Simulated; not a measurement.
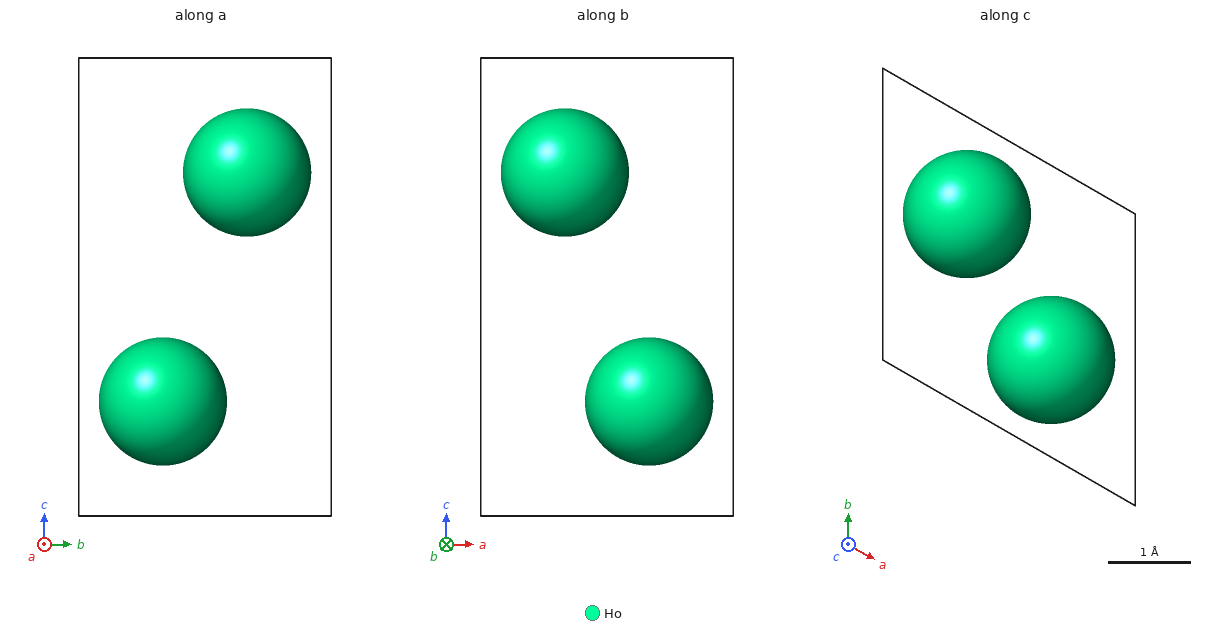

We look at a spheres-only model of the crystal along the a axis, along the b axis and along the c axis. The lines enclose the conventional unit cell; boundary atoms appear with their images.

Lattice parameters: a = 3.5800 Å, b = 3.5800 Å, c = 5.6206 Å, α = 90.000°, β = 90.000°, γ = 120.000°.

Reconstruct the structure as a CIF in P1 with every atom of the cell.

```cif
data_structure
_symmetry_space_group_name_H-M 'P 1'
_symmetry_Int_Tables_number 1
_cell_length_a 3.5800
_cell_length_b 3.5800
_cell_length_c 5.6206
_cell_angle_alpha 90.000
_cell_angle_beta 90.000
_cell_angle_gamma 120.000
_cell_volume 62.38
loop_
_atom_site_label
_atom_site_type_symbol
_atom_site_fract_x
_atom_site_fract_y
_atom_site_fract_z
_atom_site_occupancy
Ho1 Ho 0.3333 0.6667 0.7500 1
Ho2 Ho 0.6667 0.3333 0.2500 1
```

The cell started as the standard structure of this element. Earlier steps of the study may have refined or changed the cell and positions. An electronic-structure calculation with the program was run on it.

Timing: the PBE+U single point behind this (2 atoms in its input) needed 5.5 s of wall time on 4 threads (processor not recorded). The program was a development build.
